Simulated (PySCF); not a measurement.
# Run report: C2H4F2S, spin–spin coupling calculation

C2H4F2S, SMILES FCSCF, computed with wB97X-D/def2-SVP indirect spin-spin coupling, non-relativistic, gas phase (PySCF 2.14.0).

The geometry comes from this level: GFN2-xTB. It belongs to a series of runs on one base structure; here: wB97X-D/def2-SVP; conv 1e-07.

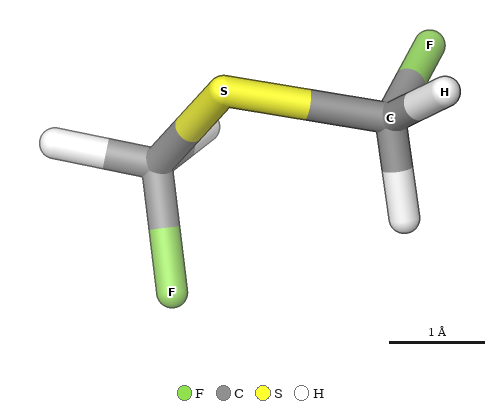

*The input geometry (stick view, seen at a tilt).*

Bond lengths as drawn: C–F 1.36 Å, C–H 1.09 Å and C–S 1.82 Å.

Results in brief:

```tsv
quantity	value
outcome	converged
total energy	−676.049436 hartree
HOMO	−9.25 eV
LUMO	2.94 eV
dipole moment	0.10 D
hardware	1 CPU thread, shared host
wall time	38 s
peak memory	0.64 GiB
```

Settings chosen away from the usual ones: wB97X-D/def2-SVP; conv 1e-07.

Input file:
```
{"job": {"kind": "j", "xc": "wB97X-D", "basis": "def2-SVP", "scf": {"conv": 1e-07}}, "charge": 0, "multiplicity": 1}
F      0.848722     1.477087     0.817354
C      1.200032     0.213986     0.451831
S     -0.197452    -0.934437     0.619175
C     -1.213990    -0.293208    -0.742224
F     -0.652664    -0.568893    -1.951093
H      1.990980    -0.131792     1.119697
H      1.528562     0.241199    -0.590281
H     -2.184392    -0.789837    -0.690506
H     -1.306235     0.791889    -0.650547
```

The first line tells a small driver script what to run in PySCF; the rest is the geometry in Å.

Launch command:
```bash
OMP_NUM_THREADS=1 python <driver script> task.json out
```

Log:
```
final grid: 78864 points
cycle   1  E = -675.9369307516  dE =  5.191e-01  |g| = 7.605e-01  |ddm| = 2.898e+00
cycle   2  E = -675.9269474750  dE =  9.983e-03  |g| = 8.598e-01  |ddm| = 1.057e+00
cycle   3  E = -676.0489572798  dE = -1.220e-01  |g| = 4.293e-02  |ddm| = 5.324e-01
cycle   4  E = -676.0493105748  dE = -3.533e-04  |g| = 2.172e-02  |ddm| = 5.843e-02
cycle   5  E = -676.0494289423  dE = -1.184e-04  |g| = 4.239e-03  |ddm| = 2.765e-02
cycle   6  E = -676.0494357102  dE = -6.768e-06  |g| = 5.753e-04  |ddm| = 7.484e-03
cycle   7  E = -676.0494360701  dE = -3.599e-07  |g| = 1.394e-04  |ddm| = 2.516e-03
cycle   8  E = -676.0494360852  dE = -1.506e-08  |g| = 4.636e-05  |ddm| = 5.019e-04
converged SCF energy = -676.0494360852

Indirect spin-spin couplings (Hz)
  i      j    bonds     total        FC       PSO       DSO        SD
  0 F    1 C    1   -304.565  -331.275    13.049     0.856    12.805
  0 F    2 S    2     30.643    14.834     8.973    -0.023     6.858
  0 F    3 C    3     -2.612    -2.437    -0.226     0.076    -0.026
  0 F    4 F    4     16.254    14.840     1.894    -0.471    -0.008
  0 F    5 H    2     58.061    54.061     7.554    -1.092    -2.462
  0 F    6 H    2     66.080    62.473     7.227    -0.940    -2.680
  0 F    7 H    4      0.687     1.122     0.924    -1.160    -0.197
  0 F    8 H    4      3.191     2.232    -0.203     1.323    -0.161
  1 C    2 S    1    -10.688   -11.149    -1.020     0.049     1.432
  1 C    3 C    2     -1.217    -1.295     0.032     0.043     0.003
  1 C    4 F    3     -2.620    -2.443    -0.228     0.076    -0.026
  1 C    5 H    1    208.503   207.460    -0.343     1.107     0.278
  1 C    6 H    1    208.456   207.365    -0.362     1.161     0.292
  1 C    7 H    3      6.844     7.134     0.168    -0.445    -0.013
  1 C    8 H    3      5.606     5.574    -0.097     0.188    -0.060
  2 S    3 C    1    -10.351   -10.817    -1.023     0.049     1.441
  2 S    4 F    2     30.681    14.879     8.961    -0.023     6.864
  2 S    5 H    2      5.308     5.654    -0.207    -0.027    -0.113
  2 S    6 H    2     -0.283     0.240    -0.291    -0.031    -0.200
  2 S    7 H    2      5.320     5.668    -0.207    -0.027    -0.113
  2 S    8 H    2     -0.295     0.227    -0.292    -0.031    -0.200
  3 C    4 F    1   -304.514  -331.228    13.100     0.857    12.756
  3 C    5 H    3      6.872     7.161     0.168    -0.445    -0.013
  3 C    6 H    3      5.595     5.563    -0.097     0.188    -0.060
  3 C    7 H    1    208.676   207.634    -0.343     1.108     0.277
  3 C    8 H    1    208.921   207.828    -0.362     1.161     0.294
  4 F    5 H    4      0.678     1.112     0.923    -1.160    -0.197
  4 F    6 H    4      3.176     2.216    -0.204     1.324    -0.159
  4 F    7 H    2     58.708    54.688     7.563    -1.092    -2.450
  4 F    8 H    2     65.404    61.810     7.235    -0.939    -2.701
  5 H    6 H    2     -7.436    -7.524     1.850    -2.057     0.295
  5 H    7 H    4      0.185     1.125     1.087    -2.058     0.031
  5 H    8 H    4     -1.236    -0.534     1.001    -1.698    -0.004
  6 H    7 H    4     -1.227    -0.525     1.001    -1.699    -0.004
  7 H    8 H    2     -7.543    -7.634     1.849    -2.054     0.297
```
